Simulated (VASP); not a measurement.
# Density of states of MoSi₂

MoSi₂ in the tetragonal space group I4/mmm, with a = 3.203 Å and c = 7.817 Å. Calculated in VASP with the r²SCAN functional (14 × 14 × 14 k-points). The cell was relaxed with r²SCAN. Zero is the Fermi level.

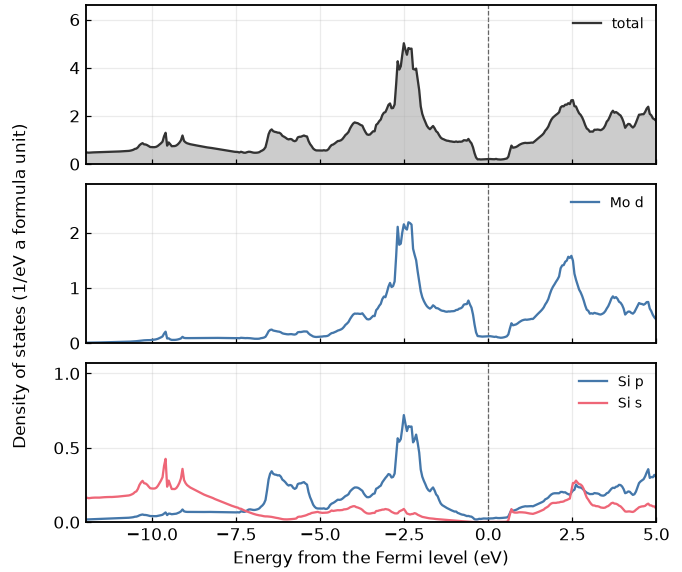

At the Fermi level there are 0.21 states per eV and formula unit; within 0.3 eV of it the states are mostly Mo d (about 60 %). The Fermi level lies in a dip, since the 2 eV below it average 0.97. By $\gamma = \pi^2 k_B^2 N(E_F)/3$ this means an electronic heat capacity of 0.48 mJ/(mol K²) times the temperature, before electron–phonon coupling raises it. The curves by orbital and the shares of the total count only what lies inside spheres round the atoms; the rest lies between them. The run leaves out spin–orbit coupling, which splits some of these states by up to a few tenths of an eV. MoSi₂ is reported in other crystal structures too.

Cost of the run (VASP, SCF and DOS, r2SCAN, Si2Mo, 3 atoms, k-mesh 14×14×14, cutoff 400 eV): 12 min of wall time on 1 MPI rank of Intel Xeon 6975P-C (Granite Rapids), shared host.
